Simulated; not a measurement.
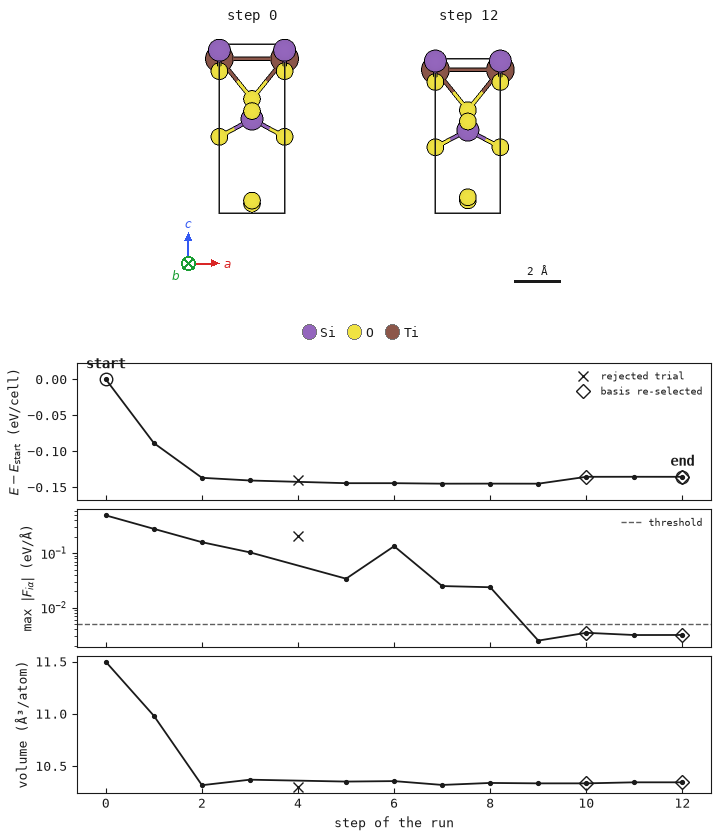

First and last geometry of a relaxation of crystalline TiSi3O8 (built on the tetragonal host type), with the history of the run. Style: ball-and-stick. Shown: the cell of the calculation, along the b axis.

All numbers below come from DFT, r2SCAN, plane waves, PAW. Set-up: plane-wave cutoff 500 eV; k-point mesh 8 × 4 × 4; occupations fermi dirac; smearing width 0.02 eV; no spin polarisation; cell and atoms relaxed; force threshold 0.005 eV/Å.

What do the curves and the structures tell?

Answer. It converged. Over 9 accepted moves (12 points after the start) the energy falls by 0.135 eV per cell of the calculation. Largest force component: 0.5 eV/Å at the start, 0.0031 eV/Å at the end. The pressure goes from −5.71 to −0.02 GPa. The line search rejected the trial step at point 4 of the run, counted from 0. At 2 points the geometry stayed and the basis and grid were re-selected for the new cell (energy shift of 9.5 meV per cell of the calculation at most each time). An O atom moves most relative to the cell: 0.20 Å along +c. Largest moves by element: O 0.20 Å, Si 0.14 Å, Ti 0.09 Å. The drawn cell changes as follows: a 2.896 → 2.886 Å (−0.4 %), b 6.340 → 6.262 Å (−1.2 %), c 7.515 → 6.869 Å (−8.6 %); the volume changes by −10.0 %. Among the contacts that change: O–Ti 1.899 → 1.878 Å, O–Si 1.811 → 1.791 Å, O–Si 1.644 → 1.625 Å, O–Si 1.658 → 1.642 Å. Among the angles between lasting bonds that change: Si–O–Si 154.6° → 152.6°. The space group stays Pmm2 (No. 25). The run took 23 s on 1 × NVIDIA H100 80GB HBM3 with 2 threads of AMD EPYC 7R13 Processor (Zen 3), with other jobs on the host, peak memory 1.3 GiB.

Limits of the set-up: without a dispersion correction the spacing of layers or molecules that only dispersion holds together is unreliable.
